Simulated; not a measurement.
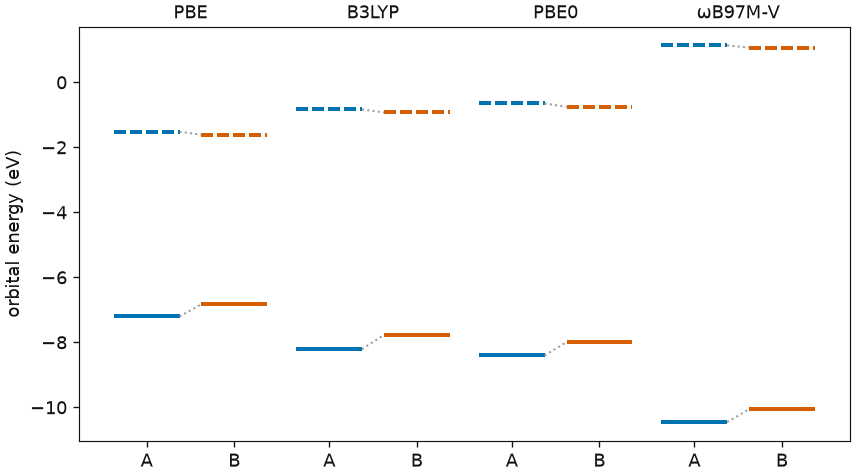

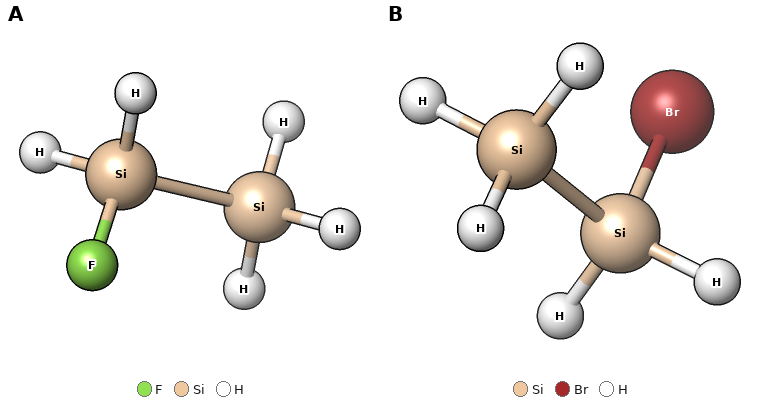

One change: A, Si₂H₅F (SMILES F[SiH2][SiH3]), becomes B, Si₂H₅Br (SMILES [SiH3][SiH2]Br). F on Si is replaced by Br. HOMO (solid) and LUMO (dashed) computed in def2-TZVPP at PBE0-D4/def2-TZVP geometries, both minima by their frequencies, gas phase. Empty levels above zero depend strongly on the basis.

Question: What does the change do to HOMO and LUMO?

Answer: PBE: the HOMO rises by 0.38 eV, the LUMO falls by 0.09 eV, and the separation goes from 5.68 to 5.21 eV. B3LYP: the HOMO rises by 0.44 eV, the LUMO falls by 0.10 eV, and the separation goes from 7.38 to 6.84 eV. PBE0: the HOMO rises by 0.41 eV, the LUMO falls by 0.11 eV, and the separation goes from 7.75 to 7.24 eV. ωB97M-V: the HOMO rises by 0.40 eV, the LUMO falls by 0.07 eV, and the separation goes from 11.59 to 11.13 eV.

Question: Do the functionals agree on the effect?

Answer: They agree on the direction for both levels; the HOMO shift lies between 0.38 and 0.44 eV and the LUMO shift between −0.11 and −0.07 eV, while the separations themselves differ by up to 5.9 eV between functionals.
